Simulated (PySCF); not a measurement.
# Geometry relaxation, with input and output: C2H8F2OSi2

The run: geometry relaxation of C2H8F2OSi2. Method and program: PBE0-D3(BJ)/def2-SVP geometry optimisation from a GFN2-xTB Hessian, gas phase (PySCF 2.14.0).

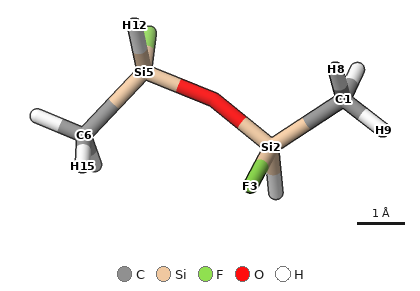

Fig. 1: The input geometry (stick view, seen at a tilt; atoms are numbered from 1 in the order of the input). Bond lengths as drawn: C–H 1.09 Å, C–Si 1.89 Å, F–Si 1.61 Å, H–Si 1.45 Å and O–Si 1.61 Å.

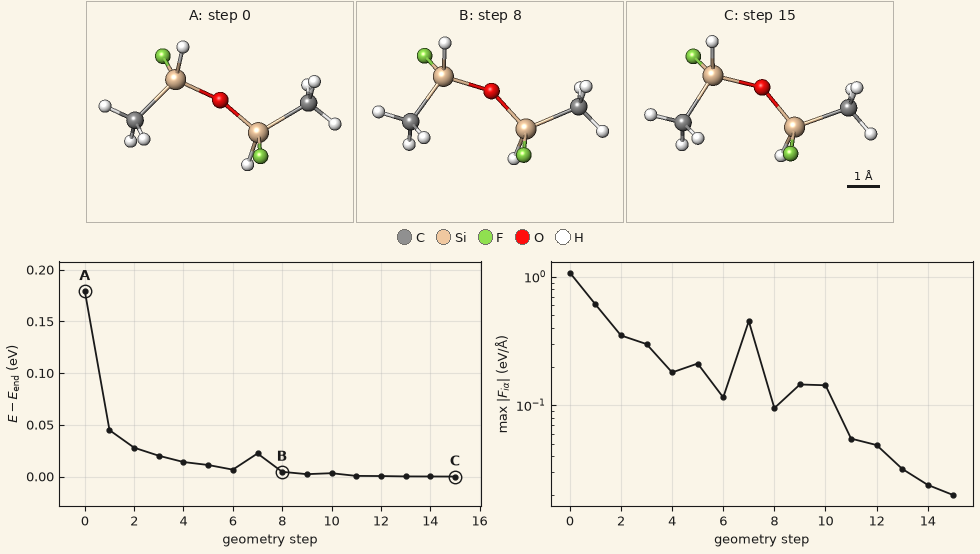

Fig. 2: Frames of the relaxation (ball-and-stick view, seen at a tilt) above the curves, on which the letters mark them (steps are counted from 0).

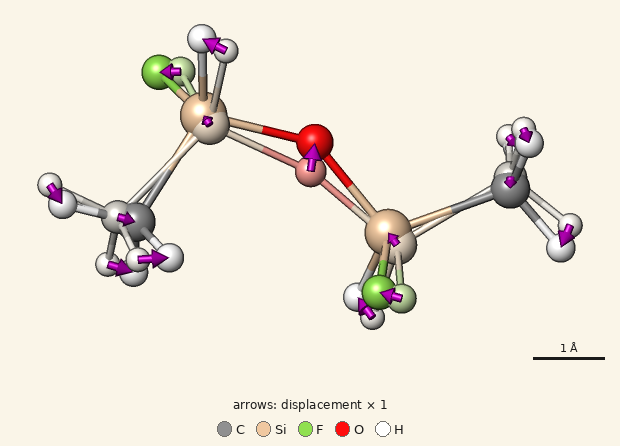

Fig. 3: Start (faint) and end (solid) with the displacements as pink arrows, at true length (ball-and-stick view, seen at a tilt). The two geometries are laid on each other by the best rigid fit. The atom that moves furthest after the best rigid fit is H15 (0.45 Å). Largest moves by element: H 0.45 Å, O 0.41 Å, F 0.33 Å, C 0.27 Å, Si 0.22 Å. Among the contacts that change: C1–Si2 1.886 → 1.847 Å, O4–Si5 1.614 → 1.653 Å, Si2–H11 1.451 → 1.487 Å, Si5–H12 1.450 → 1.483 Å. Among the angles that change: Si2–O4–Si5 162.7° → 142.5°, C1–Si2–H11 117.9° → 114.0°, O4–Si5–F7 103.6° → 107.3°. After 15 geometry steps the energy has fallen by 0.179 eV. The largest force component goes from 1.1 to 0.02 eV/Å. (Atoms are counted from 1 in the order of the input.)

The input that produced these results follows, with the program's output.

**The input**
```
{"job": {"kind": "geom", "xc": "PBE0", "basis": "def2-SVP", "d3": "d3bj", "grid": 1, "maxiter": 40}, "charge": 0, "multiplicity": 1}
C      2.881884     0.271882    -0.302496
Si     1.351339    -0.459036     0.521694
F      1.250604     0.099044     2.032613
O      0.030422     0.089854    -0.220757
Si    -1.494767     0.508224    -0.544347
C     -2.715542    -0.307279     0.640409
F     -1.742814    -0.078793    -2.024003
H      2.863351     1.358867    -0.269438
H      3.787728    -0.057481     0.197539
H      2.953091    -0.023676    -1.344515
H      1.269528    -1.902602     0.645844
H     -1.531243     1.952228    -0.673546
H     -3.739324    -0.028889     0.408537
H     -2.648579    -1.391611     0.581296
H     -2.520094    -0.022742     1.669842
```

The first line tells a small driver script what to run in PySCF; the rest is the geometry in Å.

Launch command:
```bash
OMP_NUM_THREADS=1 python <driver script> task.json out
```

**The program's output**
```
step      E/eV     max force
  0    -25418.14285   1.2700
  1    -25418.27725   0.6649
  2    -25418.29424   0.3756
  3    -25418.30202   0.3194
  4    -25418.30809   0.2714
  5    -25418.31097   0.2733
  6    -25418.31546   0.1510
  7    -25418.29981   0.5316
  8    -25418.31757   0.1077
  9    -25418.31983   0.1844
 10    -25418.31890   0.1464
 11    -25418.32151   0.0729
 12    -25418.32166   0.0598
 13    -25418.32201   0.0357
 14    -25418.32207   0.0284
 15    -25418.32215   0.0214
```

**Trajectory as extended XYZ (Å, eV, eV/Å), 16 frames, from step=0 to step=15**
```
15
Properties=species:S:1:pos:R:3:forces:R:3 step=0 energy=-25418.14285
C     2.8819    0.2719   -0.3025   -0.7270  -0.5250   0.4980
Si    1.3513   -0.4590    0.5217    1.0750   0.6730  -0.0660
F     1.2506    0.0990    2.0326    0.1430   0.1580   0.5140
O     0.0304    0.0899   -0.2208    0.1450   0.0490  -0.1790
Si   -1.4948    0.5082   -0.5443   -0.8580  -0.7020   0.2300
C    -2.7155   -0.3073    0.6404    0.6050   0.5210  -0.5970
F    -1.7428   -0.0788   -2.0240   -0.3660  -0.1540  -0.4850
H     2.8634    1.3589   -0.2694   -0.1490   0.4510   0.0880
H     3.7877   -0.0575    0.1975    0.4440  -0.1860   0.2700
H     2.9531   -0.0237   -1.3445   -0.0350  -0.2010  -0.5180
H     1.2695   -1.9026    0.6458    0.1610  -0.7060  -0.0850
H    -1.5312    1.9522   -0.6735   -0.2390   0.6940   0.1100
H    -3.7393   -0.0289    0.4085   -0.4840   0.1730  -0.1550
H    -2.6486   -1.3916    0.5813    0.1310  -0.4430  -0.1240
H    -2.5201   -0.0227    1.6698    0.1550   0.1990   0.4990
15
Properties=species:S:1:pos:R:3:forces:R:3 step=1 energy=-25418.27725
C     2.8915    0.2591   -0.2664   -0.3740  -0.1800   0.2280
Si    1.3444   -0.4510    0.5067    0.6090   0.2260  -0.1420
F     1.2072    0.1041    2.0229   -0.0090   0.0760   0.1830
O     0.0315    0.0581   -0.3142    0.0760   0.0430  -0.1080
Si   -1.5164    0.4965   -0.5874   -0.5500  -0.3050   0.1610
C    -2.6810   -0.2959    0.6455    0.2940   0.1510  -0.3020
F    -1.8801   -0.0427   -2.0724   -0.0570  -0.0360  -0.0430
H     2.8657    1.3538   -0.2497   -0.0680   0.1990   0.0320
H     3.7893   -0.0629    0.2702    0.1620  -0.0930   0.1460
H     2.9938   -0.0552   -1.3096   -0.0410  -0.1040  -0.2110
H     1.3228   -1.9190    0.5988    0.0440  -0.2770  -0.0010
H    -1.5979    1.9642   -0.6416   -0.0460   0.2590   0.0220
H    -3.7250   -0.0567    0.4188   -0.1870   0.0830  -0.0780
H    -2.5788   -1.3878    0.6314    0.0580  -0.1510  -0.0540
H    -2.4713    0.0434    1.6657    0.0900   0.1080   0.1660
15
Properties=species:S:1:pos:R:3:forces:R:3 step=2 energy=-25418.29424
C     2.8858    0.2535   -0.2404    0.0380  -0.0160   0.0440
Si    1.3336   -0.4621    0.4759   -0.1300   0.1350  -0.0490
F     1.0879    0.1326    1.9770    0.0430  -0.0700  -0.2060
O     0.0439   -0.0067   -0.4489   -0.0780   0.0540   0.1780
Si   -1.5251    0.4943   -0.6046    0.0530  -0.1890  -0.2640
C    -2.6378   -0.2945    0.6548    0.0540  -0.0540   0.0430
F    -1.9877    0.0181   -2.0964    0.0680   0.1210   0.3490
H     2.8333    1.3538   -0.2504   -0.0090  -0.0250   0.0000
H     3.7740   -0.0448    0.3414   -0.0700   0.0130  -0.0270
H     3.0243   -0.0908   -1.2791   -0.0350   0.0070   0.0690
H     1.3587   -1.9418    0.6029   -0.0100   0.0080   0.0120
H    -1.5831    1.9810   -0.5822    0.0260  -0.0630  -0.0310
H    -3.6970   -0.0861    0.4321    0.0550   0.0200   0.0050
H    -2.5014   -1.3895    0.6717   -0.0030   0.0830  -0.0310
H    -2.4139    0.0909    1.6650   -0.0010  -0.0240  -0.0920
15
Properties=species:S:1:pos:R:3:forces:R:3 step=3 energy=-25418.30202
C     2.8845    0.2489   -0.2245    0.2990   0.0370  -0.1060
Si    1.3214   -0.4456    0.4649   -0.1100  -0.0370   0.1030
F     1.1220    0.0631    2.0000    0.0190  -0.0250  -0.0750
O     0.0453    0.1336   -0.3958   -0.0530  -0.0660  -0.0110
Si   -1.5465    0.5047   -0.6201    0.2050   0.1370   0.1550
C    -2.6182   -0.2907    0.6598   -0.1030   0.0710   0.1590
F    -1.9557   -0.0698   -2.0757   -0.0480  -0.0500  -0.1500
H     2.8213    1.3523   -0.2714    0.0380  -0.1810   0.0070
H     3.7593   -0.0311    0.3974   -0.2200   0.0770  -0.1690
H     3.0507   -0.1328   -1.2528   -0.0320   0.1080   0.2560
H     1.3025   -1.9359    0.5143   -0.0510   0.0980  -0.0250
H    -1.6673    1.9867   -0.6745   -0.0420  -0.0740  -0.0280
H    -3.6835   -0.0469    0.4969    0.1370  -0.0250   0.0230
H    -2.5082   -1.3855    0.6302    0.0000  -0.0170  -0.0010
H    -2.3321    0.0572    1.6698   -0.0390  -0.0500  -0.1380
15
Properties=species:S:1:pos:R:3:forces:R:3 step=4 energy=-25418.30809
C     2.8865    0.2500   -0.2113    0.0540   0.0570   0.0070
Si    1.3130   -0.4279    0.4701   -0.1000  -0.0150   0.0500
F     1.1200    0.0875    2.0007   -0.0110  -0.0140   0.0240
O     0.0455    0.1635   -0.3953   -0.0210  -0.0520  -0.0510
Si   -1.5512    0.4931   -0.6407    0.1500   0.1370   0.1800
C    -2.6029   -0.2901    0.6644   -0.1110   0.1340   0.1500
F    -1.9559   -0.1352   -2.0754   -0.0260  -0.0670  -0.1580
H     2.8956    1.3494   -0.1412   -0.0110  -0.0320   0.0020
H     3.7608   -0.1415    0.3300    0.0060  -0.0040  -0.0020
H     2.9795   -0.0252   -1.2716    0.0410  -0.0140  -0.0530
H     1.2695   -1.9163    0.5214   -0.0300   0.0720  -0.0290
H    -1.7005    1.9685   -0.7510   -0.0390  -0.0630  -0.0060
H    -3.6676   -0.0251    0.5304    0.1450  -0.0440   0.0280
H    -2.5127   -1.3854    0.6180    0.0010  -0.0420   0.0130
H    -2.2841    0.0428    1.6701   -0.0480  -0.0540  -0.1530
15
Properties=species:S:1:pos:R:3:forces:R:3 step=5 energy=-25418.31097
C     2.9096    0.2426   -0.1804   -0.2110  -0.1460   0.0940
Si    1.2765   -0.4133    0.4256    0.1760   0.0530  -0.0750
F     1.0630    0.0441    1.9728   -0.0380   0.0190  -0.0310
O     0.0530    0.2402   -0.4645   -0.0470   0.0240   0.0240
Si   -1.5645    0.5087   -0.6616   -0.1300  -0.1320  -0.0230
C    -2.5592   -0.2870    0.7010    0.1180   0.0320  -0.1780
F    -2.0076   -0.1698   -2.0754    0.0940   0.0540   0.1900
H     2.9354    1.3385   -0.1048   -0.0200   0.0660   0.0280
H     3.7488   -0.1671    0.4033   -0.0370  -0.0030  -0.0110
H     3.0546   -0.0257   -1.2365    0.0240  -0.0340  -0.0540
H     1.1657   -1.8971    0.4148    0.0290   0.0350  -0.0130
H    -1.7802    1.9715   -0.8212    0.0020  -0.0720   0.0510
H    -3.6328   -0.0791    0.5677    0.0290   0.0020   0.0300
H    -2.4210   -1.3819    0.6887    0.0080   0.0750  -0.0240
H    -2.2458    0.0834    1.6892    0.0030   0.0290  -0.0090
15
Properties=species:S:1:pos:R:3:forces:R:3 step=6 energy=-25418.31546
C     2.8986    0.2329   -0.1930   -0.0720  -0.0150   0.0550
Si    1.2818   -0.4047    0.4446    0.0360  -0.0050  -0.1150
F     1.0631    0.0872    1.9787    0.0010   0.0170   0.0230
O     0.0529    0.2262   -0.4507    0.0230   0.0620   0.0220
Si   -1.5574    0.5092   -0.6511   -0.0730   0.0130   0.0200
C    -2.5609   -0.2940    0.6857    0.0580  -0.0830  -0.1120
F    -1.9715   -0.1442   -2.0778   -0.0150  -0.0110   0.0000
H     2.9250    1.3303   -0.1278    0.0080   0.0390   0.0070
H     3.7448   -0.1714    0.3812    0.0160  -0.0110   0.0300
H     3.0318   -0.0485   -1.2477   -0.0110  -0.0230  -0.0340
H     1.1805   -1.8856    0.4569    0.0070  -0.0340   0.0210
H    -1.7833    1.9732   -0.7711    0.0340  -0.0410   0.0030
H    -3.6310   -0.0798    0.5527   -0.0440   0.0090   0.0080
H    -2.4258   -1.3878    0.6610   -0.0020   0.0330  -0.0020
H    -2.2529    0.0648    1.6771    0.0360   0.0470   0.0740
15
Properties=species:S:1:pos:R:3:forces:R:3 step=7 energy=-25418.29981
C     2.8917    0.2076   -0.1646    0.2820   0.1540   0.1140
Si    1.2393   -0.3637    0.4251   -0.3410   0.2060  -0.1540
F     0.9883    0.1177    1.9634    0.0510  -0.0500  -0.1160
O     0.0658    0.3671   -0.4983   -0.2020  -0.2400   0.1580
Si   -1.5836    0.5217   -0.6905    0.4510   0.2280   0.1650
C    -2.4964   -0.3094    0.6929   -0.2100   0.1750   0.2690
F    -1.9723   -0.2031   -2.0885   -0.0250   0.0270  -0.0130
H     2.9771    1.3084   -0.0587   -0.0110  -0.2770  -0.0330
H     3.7127   -0.2664    0.4117   -0.2130   0.1310  -0.1530
H     3.0218   -0.0459   -1.2313   -0.0100   0.0170   0.1110
H     1.0915   -1.8468    0.4248   -0.0610   0.0800  -0.0170
H    -1.8891    1.9802   -0.8315    0.0340  -0.2610  -0.0320
H    -3.5876   -0.0941    0.6510    0.4050  -0.0870   0.0130
H    -2.3578   -1.4004    0.6375   -0.0170  -0.0190   0.0070
H    -2.1058    0.0352    1.6756   -0.1320  -0.0840  -0.3200
15
Properties=species:S:1:pos:R:3:forces:R:3 step=8 energy=-25418.31757
C     2.8889    0.2329   -0.1771    0.0570   0.0080  -0.0790
Si    1.2662   -0.4111    0.4198   -0.0470  -0.0070   0.0870
F     1.0413    0.0578    1.9636   -0.0050  -0.0290  -0.0390
O     0.0492    0.2543   -0.4660    0.0340  -0.0040  -0.0430
Si   -1.5665    0.5117   -0.6657    0.0170  -0.0770  -0.0210
C    -2.5357   -0.2871    0.6930   -0.0270  -0.0390   0.0950
F    -1.9922   -0.1674   -2.0789    0.0160   0.0290   0.0440
H     2.9161    1.3306   -0.0945   -0.0060  -0.0120  -0.0070
H     3.7239   -0.1798    0.4091   -0.0060  -0.0090  -0.0010
H     3.0400   -0.0357   -1.2357    0.0050   0.0140   0.0550
H     1.1594   -1.8955    0.4110   -0.0050   0.0390  -0.0050
H    -1.7871    1.9697   -0.7992   -0.0370   0.0430  -0.0220
H    -3.6148   -0.1003    0.5714    0.0400  -0.0060   0.0320
H    -2.3762   -1.3796    0.6937   -0.0010   0.0910  -0.0050
H    -2.2169    0.1076    1.6740   -0.0370  -0.0420  -0.0920
15
Properties=species:S:1:pos:R:3:forces:R:3 step=9 energy=-25418.31983
C     2.8925    0.2242   -0.1601    0.0450  -0.0560  -0.0660
Si    1.2437   -0.3929    0.4008   -0.0260   0.0230   0.0340
F     0.9958    0.0772    1.9411   -0.0100  -0.0160  -0.0420
O     0.0529    0.2921   -0.5116   -0.0050  -0.0330   0.0060
Si   -1.5757    0.5163   -0.6800    0.0380  -0.0370  -0.0290
C    -2.5029   -0.2958    0.7032   -0.0830   0.1450   0.0780
F    -2.0177   -0.1738   -2.0839    0.0280   0.0210   0.0820
H     2.9278    1.3216   -0.0907    0.0050   0.0220  -0.0020
H     3.7066   -0.1907    0.4567   -0.0580   0.0150  -0.0340
H     3.0725   -0.0592   -1.2111   -0.0080   0.0180   0.0810
H     1.1144   -1.8748    0.3915   -0.0090   0.0240  -0.0100
H    -1.8299    1.9695   -0.8206   -0.0180   0.0200  -0.0040
H    -3.5857   -0.0917    0.6330    0.1150  -0.0290   0.0070
H    -2.3570   -1.3847    0.6695    0.0080  -0.0810   0.0100
H    -2.1417    0.0708    1.6808   -0.0220  -0.0360  -0.1120
15
Properties=species:S:1:pos:R:3:forces:R:3 step=10 energy=-25418.31890
C     2.8965    0.2077   -0.1536   -0.0010   0.0180   0.0860
Si    1.2258   -0.3707    0.3931   -0.0390   0.0340  -0.1010
F     0.9750    0.0799    1.9374   -0.0050   0.0060  -0.0180
O     0.0610    0.3620   -0.5247   -0.0910  -0.0600   0.0820
Si   -1.5810    0.5318   -0.6821    0.1200   0.0680  -0.0040
C    -2.4775   -0.3025    0.7100    0.0150  -0.1210  -0.0810
F    -2.0102   -0.1832   -2.0752    0.0130  -0.0030   0.0110
H     2.9616    1.3058   -0.0790    0.0010  -0.0620   0.0030
H     3.6946   -0.2346    0.4668   -0.0760   0.0390  -0.0510
H     3.0749   -0.0741   -1.2020    0.0040  -0.0140  -0.0200
H     1.0563   -1.8505    0.3612   -0.0040   0.0620  -0.0080
H    -1.8934    1.9810   -0.8360    0.0420  -0.1330   0.0300
H    -3.5650   -0.1518    0.6217    0.0280  -0.0070   0.0230
H    -2.2806   -1.3906    0.7040   -0.0180   0.1430  -0.0170
H    -2.1423    0.0979    1.6771    0.0110   0.0290   0.0620
15
Properties=species:S:1:pos:R:3:forces:R:3 step=11 energy=-25418.32151
C     2.8885    0.2198   -0.1520    0.0000   0.0500   0.0530
Si    1.2290   -0.3839    0.3935   -0.0160  -0.0140  -0.0030
F     0.9607    0.0707    1.9352    0.0180  -0.0050  -0.0550
O     0.0554    0.3141   -0.5304    0.0260   0.0250   0.0140
Si   -1.5749    0.5211   -0.6880   -0.0450  -0.0170   0.0250
C    -2.4798   -0.2934    0.7105    0.0190   0.0090  -0.0250
F    -2.0147   -0.1880   -2.0811   -0.0040   0.0140   0.0280
H     2.9411    1.3180   -0.0718   -0.0040  -0.0550  -0.0070
H     3.6911   -0.2133    0.4653   -0.0200   0.0070  -0.0160
H     3.0694   -0.0566   -1.2017    0.0010  -0.0070  -0.0100
H     1.0831   -1.8638    0.3631    0.0100   0.0150   0.0120
H    -1.8586    1.9708   -0.8349    0.0140  -0.0250  -0.0090
H    -3.5628   -0.1095    0.6460   -0.0040  -0.0010   0.0090
H    -2.3164   -1.3824    0.6862    0.0010  -0.0030   0.0000
H    -2.1156    0.0844    1.6789    0.0020   0.0070  -0.0170
15
Properties=species:S:1:pos:R:3:forces:R:3 step=12 energy=-25418.32166
C     2.8877    0.2147   -0.1492    0.0190  -0.0350  -0.0410
Si    1.2232   -0.3797    0.3875    0.0250   0.0340  -0.0390
F     0.9608    0.0900    1.9229   -0.0180   0.0050   0.0490
O     0.0545    0.3248   -0.5379   -0.0100  -0.0180  -0.0020
Si   -1.5791    0.5246   -0.6874    0.0210  -0.0120  -0.0140
C    -2.4735   -0.2996    0.7085   -0.0390   0.0300   0.0340
F    -2.0262   -0.1774   -2.0815    0.0060  -0.0020   0.0160
H     2.9384    1.3115   -0.0783    0.0060   0.0150  -0.0020
H     3.6837   -0.2135    0.4801   -0.0240   0.0080  -0.0110
H     3.0812   -0.0716   -1.1955   -0.0070   0.0090   0.0360
H     1.0731   -1.8572    0.3709   -0.0120  -0.0230  -0.0040
H    -1.8603    1.9726   -0.8292   -0.0110   0.0220  -0.0030
H    -3.5590   -0.1179    0.6553    0.0480  -0.0110   0.0010
H    -2.3063   -1.3874    0.6760   -0.0020  -0.0200   0.0040
H    -2.1027    0.0740    1.6765   -0.0040  -0.0030  -0.0230
15
Properties=species:S:1:pos:R:3:forces:R:3 step=13 energy=-25418.32201
C     2.8867    0.2162   -0.1429    0.0090  -0.0170  -0.0220
Si    1.2183   -0.3800    0.3792   -0.0100   0.0010   0.0190
F     0.9450    0.0699    1.9212    0.0030  -0.0070  -0.0290
O     0.0560    0.3359   -0.5463   -0.0160  -0.0100   0.0040
Si   -1.5799    0.5239   -0.6922    0.0080  -0.0060  -0.0230
C    -2.4638   -0.2944    0.7146   -0.0020   0.0240   0.0260
F    -2.0287   -0.1932   -2.0787    0.0130   0.0090   0.0320
H     2.9403    1.3127   -0.0651    0.0010   0.0060  -0.0030
H     3.6773   -0.2174    0.4887   -0.0130   0.0020  -0.0090
H     3.0849   -0.0644   -1.1895   -0.0030   0.0050   0.0240
H     1.0628   -1.8588    0.3435    0.0030   0.0160   0.0000
H    -1.8719    1.9698   -0.8456   -0.0020  -0.0020   0.0000
H    -3.5494   -0.1183    0.6648    0.0140  -0.0010   0.0030
H    -2.2930   -1.3821    0.6892    0.0040  -0.0110   0.0050
H    -2.0891    0.0884    1.6777   -0.0090  -0.0100  -0.0270
15
Properties=species:S:1:pos:R:3:forces:R:3 step=14 energy=-25418.32207
C     2.8860    0.2148   -0.1421    0.0000   0.0180   0.0220
Si    1.2150   -0.3778    0.3772    0.0120  -0.0070   0.0060
F     0.9394    0.0699    1.9188    0.0030   0.0010  -0.0080
O     0.0544    0.3387   -0.5488    0.0050   0.0120  -0.0030
Si   -1.5809    0.5256   -0.6938   -0.0080   0.0000   0.0210
C    -2.4599   -0.2940    0.7162    0.0020  -0.0200  -0.0200
F    -2.0266   -0.1938   -2.0785   -0.0100  -0.0080  -0.0070
H     2.9457    1.3114   -0.0596   -0.0020  -0.0220  -0.0030
H     3.6733   -0.2259    0.4891   -0.0130   0.0060  -0.0140
H     3.0835   -0.0624   -1.1885    0.0040  -0.0050  -0.0100
H     1.0589   -1.8558    0.3391    0.0010   0.0030   0.0010
H    -1.8780    1.9710   -0.8482    0.0050  -0.0120   0.0010
H    -3.5463   -0.1268    0.6647    0.0000   0.0020   0.0070
H    -2.2807   -1.3815    0.6963   -0.0010   0.0240  -0.0010
H    -2.0884    0.0948    1.6768    0.0020   0.0070   0.0090
15
Properties=species:S:1:pos:R:3:forces:R:3 step=15 energy=-25418.32215
C     2.8853    0.2163   -0.1407   -0.0020   0.0090   0.0010
Si    1.2154   -0.3802    0.3752    0.0010  -0.0040   0.0030
F     0.9386    0.0628    1.9178    0.0010  -0.0010  -0.0060
O     0.0557    0.3395   -0.5499   -0.0050   0.0010   0.0010
Si   -1.5803    0.5242   -0.6935   -0.0060  -0.0030  -0.0140
C    -2.4595   -0.2915    0.7172    0.0140  -0.0150  -0.0060
F    -2.0285   -0.2001   -2.0757    0.0020   0.0050   0.0110
H     2.9422    1.3125   -0.0569   -0.0020  -0.0060  -0.0040
H     3.6720   -0.2229    0.4910    0.0060  -0.0040   0.0010
H     3.0856   -0.0598   -1.1871    0.0020  -0.0020  -0.0060
H     1.0602   -1.8583    0.3319    0.0010   0.0060   0.0020
H    -1.8767    1.9689   -0.8514    0.0010  -0.0040  -0.0020
H    -3.5451   -0.1222    0.6665   -0.0200   0.0040   0.0020
H    -2.2824   -1.3788    0.6972    0.0010   0.0080   0.0040
H    -2.0870    0.0975    1.6771    0.0060   0.0060   0.0140
```

**Results in brief**

- outcome: converged
- total energy: −934.106117 hartree
- hardware: 1 CPU thread, shared host
- wall time: 2.5 min
- peak memory: 0.6 GiB

Hardware used: one thread of Arm Neoverse V1. The machine was shared with other jobs.
